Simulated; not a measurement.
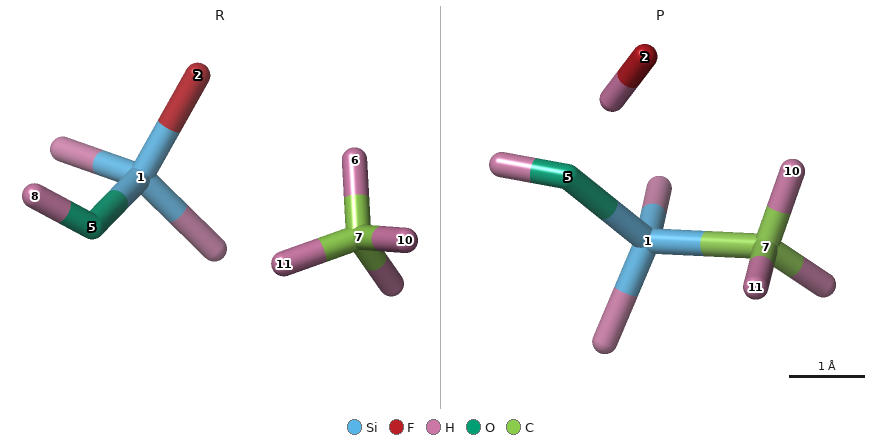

Reactant (R) and product (P) of one elementary step of CH7FOSi. Style: stick. Shown from a free direction.

Stationary points at PBE0-D4/def2-TZVP, single-point energies with CCSD(T)/CBS, wB97X-V, PBE-D4 (def2-TZVPP where no basis is named). The energies are electronic, without zero-point or thermal terms, and both ends are the minima reached downhill from the saddle, with any fragments still in contact. CCSD(T)/CBS stands for a frozen-core estimate: MP2 correlation extrapolated from def2-TZVPP and def2-QZVPP, CCSD(T) minus MP2 from the smaller set.

R:
```xyz
11

Si   -0.7262    0.7343   -1.4253
F     0.7502    0.2784   -1.8273
H    -1.2844    1.4021   -2.6248
H    -1.4824   -0.4592   -1.0069
O    -0.6978    1.7399   -0.1422
H     1.3584   -1.2339    0.5451
C     0.7635   -1.2657    1.4577
H    -0.3772    2.6346   -0.2616
H    -0.0311   -2.0039    1.3485
H     1.4009   -1.5424    2.2973
H     0.3262   -0.2843    1.6395
```

P:
```xyz
11

Si   -0.9256   -0.0517   -0.4090
F     2.4967    1.1702    0.1243
H    -1.0533   -0.5797   -1.7942
H    -2.2902    0.2574    0.0968
O    -0.0308    1.3628   -0.4417
H     1.5876    1.3064   -0.0838
C    -0.0040   -1.2081    0.7007
H    -0.3432    2.0870   -0.9864
H    -0.5054   -2.1782    0.7404
H     1.0152   -1.3577    0.3375
H     0.0531   -0.8085    1.7154
```

**What is the transition state like, and how high is the barrier?**

Counted by bonded pieces, R holds CH₄ + SiH₃OF and P holds CH₆OSi + HF. From R over the saddle to P, bonds form: Si1–C7 (3.81 → 2.10 → 1.85 Å), F2–H6 (2.88 → 1.22 → 0.94 Å). Bonds break: Si1–F2 (1.60 → 2.01 → 3.67 Å), H6–C7 (1.09 → 1.31 → 3.08 Å). The saddle has one imaginary mode, 923i cm⁻¹. With CCSD(T)/CBS the barrier is 297.3 kJ/mol from R and 175.6 kJ/mol from P, and P lies 121.7 kJ/mol above R.

| level | barrier from R (kJ/mol) | barrier from P (kJ/mol) | P less R (kJ/mol) |
| --- | --- | --- | --- |
| CCSD(T)/CBS | 297.3 | 175.6 | 121.7 |
| wB97X-V | 289.1 | 167.4 | 121.8 |
| PBE-D4 | 248.9 | 140.7 | 108.2 |

Against CCSD(T)/CBS, wB97X-V comes closest on the barrier from R (−8.1 kJ/mol) and PBE-D4 misses most (−48.4 kJ/mol).

Saddle geometry:

```xyz
11

Si   -0.6009    0.3087   -0.5707
F     1.3707    0.6200   -0.8151
H    -0.5513   -0.2713   -1.9285
H    -1.9056   -0.1224    0.0029
O    -0.7317    1.9172   -0.3041
H     1.0269   -0.1898    0.0328
C     0.3253   -0.9634    0.8273
H     0.0525    2.4150   -0.5482
H    -0.1994   -1.8544    0.4811
H     1.3430   -1.2897    1.0881
H    -0.1295   -0.5699    1.7343
```

The saddle point in the same view, with dashed sticks for the bonds that form or break:

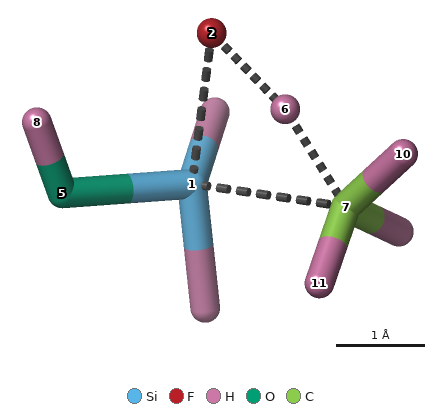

Limits of the set-up: the start holds two separate molecules, 2.9 Å apart at their closest, whose relative position is a soft coordinate.

Wall-clock times with 11 atoms in the input, where recorded: PBE-D4/def2-TZVPP (3 runs), 2.6 to 3 s each; wB97X-V/def2-TZVPP (3 runs), 8 to 9 s each; PBE0-D4/def2-TZVP vibrational analysis (3 runs), 2.6 to 3.2 min each. They ran on 4 threads of AMD EPYC. Launch command: `dft run in.yaml --threads 4 --pin off --events-out ev --progress --plain --max-ram 9574MiB`. Each time covers all that its run computed. The hosts were shared, and the program was a development build.
